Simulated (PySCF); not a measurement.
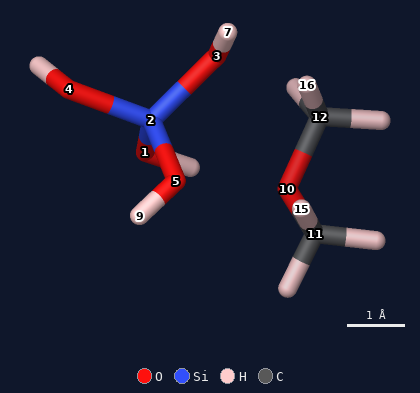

Figure 1. The structure as given in the input (stick view, seen at a tilt; atoms are numbered from 1 in the order of the input). Bond lengths as drawn: C–H 1.09 to 1.10 Å, C–O 1.41 Å, H–O 0.95 to 0.97 Å and O–Si 1.61 to 1.63 Å.

# C₂H₁₀O₅Si: geometry relaxation

The run: geometry relaxation of C₂H₁₀O₅Si, SMILES COC.O[Si](O)(O)O. Method and program: PBE0-D3(BJ)/ma-def2-SVP geometry optimisation, gas phase (PySCF 2.14.0).

### Input file
```
{"job": {"xc": "PBE0", "basis": "ma-def2-SVP", "d3": "d3bj", "grid": 1, "kind": "geom"}, "charge": 0, "multiplicity": 1}
O      0.040882     0.534451    -1.061363
Si    -0.063149    -0.558991     0.118697
O     -0.806514     0.139556     1.393306
O     -0.851113    -1.850223    -0.481842
O      1.356810    -1.108007     0.703786
H      0.381303     1.419101    -0.869673
H     -0.917032    -0.385523     2.180882
H     -1.558037    -1.689436    -1.099174
H      1.837041    -1.748073     0.187553
O      1.051929     2.948583    -0.099520
C      2.200960     2.491173     0.578687
C      0.007548     3.312143     0.780114
H      2.947610     2.276730    -0.183436
H      2.582956     3.261600     1.257543
H      1.987049     1.581886     1.149659
H     -0.329333     2.450404     1.363570
H     -0.809231     3.673032     0.158682
H      0.331519     4.108765     1.458967
```

The first line tells a small driver script what to run in PySCF; the rest is the geometry in Å.

Launched with:
```bash
OMP_NUM_THREADS=1 python <driver script> task.json out
```

### Output
```
step   0  E = -747.00616620  max force = 0.016134
step   1  E = -747.00989742  max force = 0.002534
step   2  E = -747.01028002  max force = 0.001190
step   3  E = -747.01050834  max force = 0.001415
step   4  E = -747.01056479  max force = 0.001053
step   5  E = -747.01059024  max force = 0.000224
step   6  E = -747.01060175  max force = 0.000260
optimisation converged
```

### Trajectory as extended XYZ (Å, eV, eV/Å), 7 frames, from step=0 to step=6
```
18
Properties=species:S:1:pos:R:3:forces:R:3 step=0 energy=-20327.07315
O     0.0409    0.5344   -1.0614   -0.0916   0.1941  -0.7117
Si   -0.0631   -0.5590    0.1187    0.0103  -0.0209  -0.0362
O    -0.8065    0.1396    1.3933   -0.4071   0.5846   0.3124
O    -0.8511   -1.8502   -0.4818   -0.1226  -0.8297  -0.0167
O     1.3568   -1.1080    0.7038    0.5569  -0.0079   0.5360
H     0.3813    1.4191   -0.8697    0.2223   0.5593   0.0477
H    -0.9170   -0.3855    2.1809   -0.0186  -0.2208   0.3684
H    -1.5580   -1.6894   -1.0992   -0.3374   0.0726  -0.3144
H     1.8370   -1.7481    0.1875    0.2284  -0.3086  -0.2491
O     1.0519    2.9486   -0.0995   -0.0817  -0.2453   0.1856
C     2.2010    2.4912    0.5787   -0.3882   0.2415  -0.2962
C     0.0076    3.3121    0.7801    0.3631  -0.0316  -0.2984
H     2.9476    2.2767   -0.1834    0.3072  -0.1109  -0.1647
H     2.5830    3.2616    1.2575    0.1376   0.2134   0.1906
H     1.9870    1.5819    1.1497    0.0104  -0.2824   0.2050
H    -0.3293    2.4504    1.3636   -0.1480  -0.2181   0.1943
H    -0.8092    3.6730    0.1587   -0.3224   0.1477  -0.1223
H     0.3315    4.1088    1.4590    0.0812   0.2630   0.1696
18
Properties=species:S:1:pos:R:3:forces:R:3 step=1 energy=-20327.17468
O     0.0861    0.5327   -1.1349    0.0488   0.0888  -0.0488
Si   -0.0303   -0.6002    0.0369    0.0061   0.0121   0.0104
O    -0.7944    0.0907    1.3368    0.0074  -0.0170   0.0336
O    -0.8303   -1.9088   -0.5850   -0.0091   0.0301  -0.0387
O     1.4088   -1.1739    0.6269   -0.0029  -0.0134  -0.0138
H     0.4153    1.4280   -0.8940   -0.0844  -0.1055   0.0875
H    -0.8462   -0.4438    2.1351    0.0248   0.0139  -0.0413
H    -1.5300   -1.7224   -1.2185    0.0358   0.0067   0.0212
H     1.8694   -1.8222    0.0858   -0.0351   0.0228   0.0138
O     0.9826    2.8623   -0.0160    0.0453   0.0564   0.0004
C     2.1577    2.5056    0.6662    0.0801  -0.1105   0.0343
C    -0.0211    3.3644    0.8330   -0.1303  -0.0727   0.0479
H     2.9149    2.2398   -0.0850   -0.0269   0.0089   0.0152
H     2.5373    3.3465    1.2760   -0.0258  -0.0011  -0.0506
H     1.9948    1.6318    1.3260    0.0028   0.0583  -0.0025
H    -0.3939    2.5749    1.5113    0.0131   0.0506  -0.0092
H    -0.8523    3.7083    0.2016    0.0313  -0.0097   0.0015
H     0.3524    4.2170    1.4305    0.0190  -0.0185  -0.0609
18
Properties=species:S:1:pos:R:3:forces:R:3 step=2 energy=-20327.18509
O     0.0883    0.5498   -1.1347   -0.0170  -0.0253   0.0310
Si   -0.0269   -0.5995    0.0232   -0.0086  -0.0027  -0.0030
O    -0.7812    0.0801    1.3372    0.0249  -0.0428  -0.0211
O    -0.8294   -1.8980   -0.6200    0.0108   0.0612  -0.0015
O     1.4099   -1.1880    0.6080   -0.0343   0.0010  -0.0388
H     0.3960    1.4400   -0.8508    0.0264  -0.0278   0.0153
H    -0.8034   -0.4589    2.1338    0.0141   0.0136  -0.0256
H    -1.5184   -1.6967   -1.2606    0.0300   0.0045   0.0183
H     1.8592   -1.8381    0.0597   -0.0225   0.0167   0.0144
O     0.9866    2.8362    0.0003   -0.0297   0.0084   0.0132
C     2.1582    2.5013    0.7013    0.0314  -0.0229   0.0093
C    -0.0313    3.3594    0.8213    0.0001   0.0249   0.0371
H     2.9117    2.1924   -0.0364   -0.0225  -0.0008   0.0140
H     2.5429    3.3719    1.2640   -0.0111  -0.0128  -0.0295
H     1.9875    1.6658    1.4053   -0.0118   0.0286   0.0016
H    -0.4015    2.5981    1.5309    0.0134   0.0134  -0.0078
H    -0.8592    3.6708    0.1694    0.0237  -0.0187  -0.0011
H     0.3350    4.2407    1.3801   -0.0175  -0.0185  -0.0257
18
Properties=species:S:1:pos:R:3:forces:R:3 step=3 energy=-20327.19130
O     0.1382    0.5629   -1.1555    0.0024  -0.0540   0.0530
Si    0.0222   -0.6141   -0.0268   -0.0102  -0.0214   0.0010
O    -0.7118    0.0414    1.3106    0.0093  -0.0157  -0.0322
O    -0.7913   -1.8870   -0.7040    0.0129   0.0295   0.0208
O     1.4530   -1.2327    0.5403   -0.0205   0.0114  -0.0237
H     0.4330    1.4390   -0.8171   -0.0143   0.0562  -0.0411
H    -0.6876   -0.5028    2.1029   -0.0002  -0.0024   0.0071
H    -1.4621   -1.6580   -1.3536   -0.0020   0.0019  -0.0057
H     1.8800   -1.8878   -0.0186    0.0061  -0.0084  -0.0032
O     0.9460    2.8164    0.0551    0.0175  -0.0452   0.0210
C     2.1106    2.5156    0.7843   -0.0439   0.0728  -0.0250
C    -0.0881    3.3688    0.8352    0.0693   0.0168  -0.0345
H     2.8540    2.1263    0.0767    0.0039  -0.0159   0.0006
H     2.5130    3.4259    1.2637    0.0204  -0.0051   0.0126
H     1.9191    1.7526    1.5592   -0.0194  -0.0095   0.0180
H    -0.4472    2.6470    1.5888    0.0017  -0.0093   0.0078
H    -0.9140    3.6204    0.1571   -0.0097  -0.0125   0.0020
H     0.2591    4.2912    1.3339   -0.0234   0.0106   0.0215
18
Properties=species:S:1:pos:R:3:forces:R:3 step=4 energy=-20327.19284
O     0.1598    0.5846   -1.1869   -0.0016   0.0375   0.0233
Si    0.0452   -0.6162   -0.0850   -0.0024  -0.0098   0.0131
O    -0.6726    0.0147    1.2716   -0.0032   0.0042   0.0020
O    -0.7809   -1.8652   -0.7875   -0.0025  -0.0122   0.0024
O     1.4735   -1.2592    0.4574    0.0125   0.0009  -0.0035
H     0.4405    1.4552   -0.8218    0.0274  -0.0081  -0.0314
H    -0.6193   -0.5357    2.0579   -0.0078  -0.0075   0.0128
H    -1.4389   -1.6150   -1.4421   -0.0135   0.0009  -0.0102
H     1.8837   -1.9153   -0.1125    0.0103  -0.0113  -0.0083
O     0.9498    2.7964    0.1160   -0.0390  -0.0064  -0.0037
C     2.0876    2.5197    0.8919   -0.0199   0.0153  -0.0474
C    -0.1094    3.3677    0.8446    0.0541   0.0016  -0.0146
H     2.8348    2.0612    0.2315    0.0145  -0.0151   0.0085
H     2.5053    3.4497    1.3167    0.0133   0.0087   0.0226
H     1.8548    1.8177    1.7120   -0.0085  -0.0110   0.0124
H    -0.4677    2.6774    1.6278   -0.0068  -0.0015   0.0038
H    -0.9277    3.5647    0.1402   -0.0145  -0.0054  -0.0063
H     0.2065    4.3219    1.3020   -0.0125   0.0193   0.0244
18
Properties=species:S:1:pos:R:3:forces:R:3 step=5 energy=-20327.19353
O     0.1777    0.5925   -1.1879   -0.0016   0.0030  -0.0011
Si    0.0657   -0.6189   -0.0970    0.0021   0.0045  -0.0025
O    -0.6434    0.0008    1.2694    0.0015   0.0014   0.0115
O    -0.7697   -1.8579   -0.8066   -0.0065  -0.0113  -0.0058
O     1.4966   -1.2710    0.4272    0.0114  -0.0066   0.0031
H     0.4623    1.4611   -0.8233    0.0039   0.0087  -0.0016
H    -0.5917   -0.5577    2.0503   -0.0056  -0.0044   0.0037
H    -1.4278   -1.6002   -1.4584   -0.0045   0.0011   0.0005
H     1.8991   -1.9265   -0.1492    0.0013  -0.0005  -0.0047
O     0.9437    2.8028    0.1273   -0.0069   0.0007  -0.0089
C     2.0669    2.5225    0.9221    0.0075   0.0009  -0.0005
C    -0.1258    3.3725    0.8402    0.0011   0.0093   0.0040
H     2.8194    2.0457    0.2803    0.0046  -0.0029   0.0017
H     2.4907    3.4512    1.3451    0.0001   0.0009   0.0057
H     1.8128    1.8326    1.7470   -0.0048  -0.0028  -0.0033
H    -0.4876    2.6854    1.6251   -0.0016  -0.0024  -0.0019
H    -0.9397    3.5569    0.1268   -0.0008  -0.0008  -0.0041
H     0.1756    4.3329    1.2961   -0.0013   0.0011   0.0042
18
Properties=species:S:1:pos:R:3:forces:R:3 step=6 energy=-20327.19385
O     0.1868    0.5981   -1.1838   -0.0022  -0.0066  -0.0045
Si    0.0797   -0.6206   -0.1004    0.0022   0.0040  -0.0047
O    -0.6196   -0.0100    1.2754    0.0044   0.0006   0.0064
O    -0.7649   -1.8530   -0.8120   -0.0020  -0.0020  -0.0047
O     1.5138   -1.2796    0.4068    0.0025  -0.0059   0.0014
H     0.4741    1.4669   -0.8219   -0.0053   0.0046   0.0111
H    -0.5757   -0.5783    2.0499   -0.0006  -0.0014  -0.0039
H    -1.4280   -1.5900   -1.4566    0.0010   0.0020   0.0053
H     1.9115   -1.9304   -0.1785   -0.0029   0.0047  -0.0021
O     0.9448    2.8127    0.1297    0.0071   0.0052  -0.0063
C     2.0534    2.5216    0.9415    0.0087  -0.0074   0.0108
C    -0.1345    3.3794    0.8299   -0.0133  -0.0036   0.0087
H     2.8144    2.0434    0.3106   -0.0016   0.0056  -0.0002
H     2.4755    3.4448    1.3784   -0.0047  -0.0007  -0.0030
H     1.7804    1.8281    1.7574   -0.0019   0.0000  -0.0044
H    -0.5059    2.6888    1.6073   -0.0011   0.0007  -0.0035
H    -0.9393    3.5648    0.1063    0.0051   0.0036  -0.0020
H     0.1584    4.3385    1.2945    0.0047  -0.0036  -0.0044
```

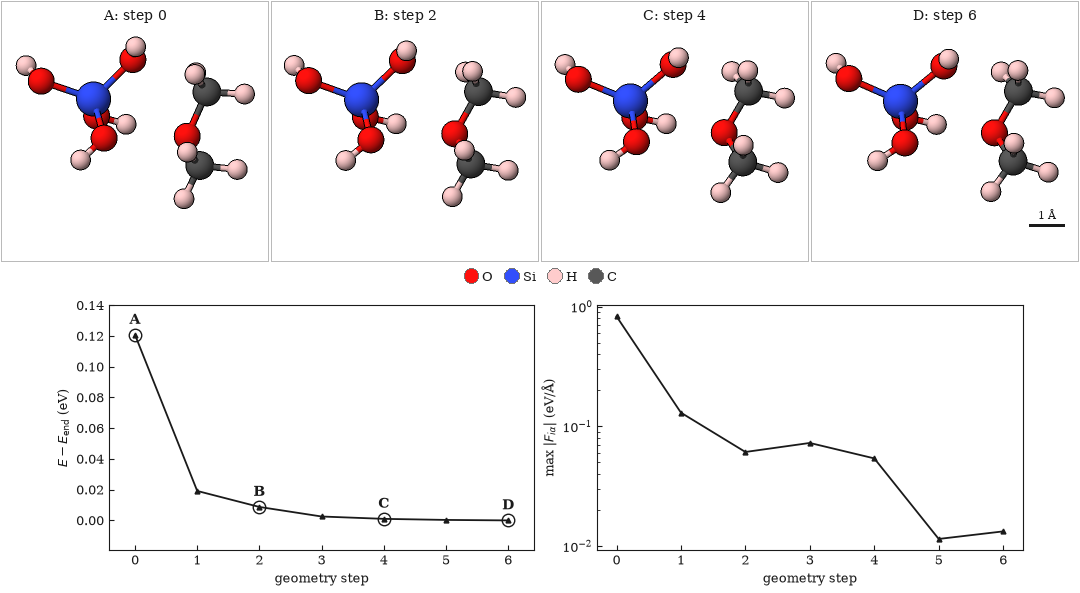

Figure 2. Frames of the relaxation (ball-and-stick view, seen at a tilt) above the curves, on which the letters mark them (steps are counted from 0).

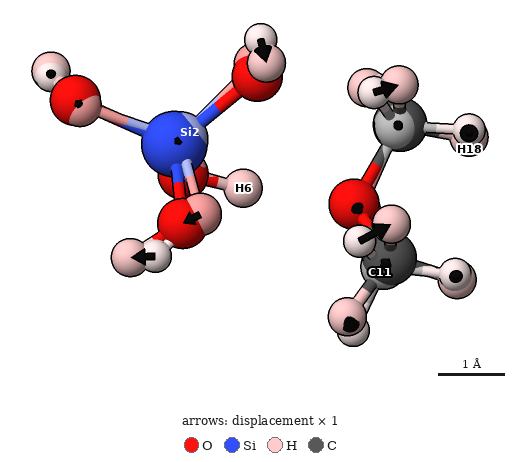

Figure 3. Start (faint) and end (solid) with the displacements as black arrows, at true length (ball-and-stick view, seen at a tilt). The two geometries are laid on each other by the best rigid fit. The largest move after the best rigid fit is that of H15, 0.56 Å. Largest moves by element: H 0.56 Å, O 0.30 Å, C 0.19 Å, Si 0.11 Å. Distances before and after: Si2–O4 1.628 → 1.655 Å, Si2–O3 1.633 → 1.660 Å, O1–Si2 1.612 → 1.634 Å, O1–H6 0.967 → 0.984 Å. Among the angles that change: Si2–O1–H6 119.9° → 115.7°, Si2–O3–H7 117.5° → 115.5°. Over 6 geometry steps the energy falls by 0.121 eV. The largest force component goes from 0.83 to 0.013 eV/Å. (Atoms are counted from 1 in the order of the input.)

### Results in brief

| quantity | value |
| --- | --- |
| outcome | converged |
| total energy | −747.010602 hartree |
| dipole moment | 1.86 D |
| point group | C1 |
| hardware | 1 CPU thread, shared host |
| wall time | 58 s |
| peak memory | 1.1 GiB |

Hardware: one thread of AMD EPYC 9R45. The machine was shared with other jobs.
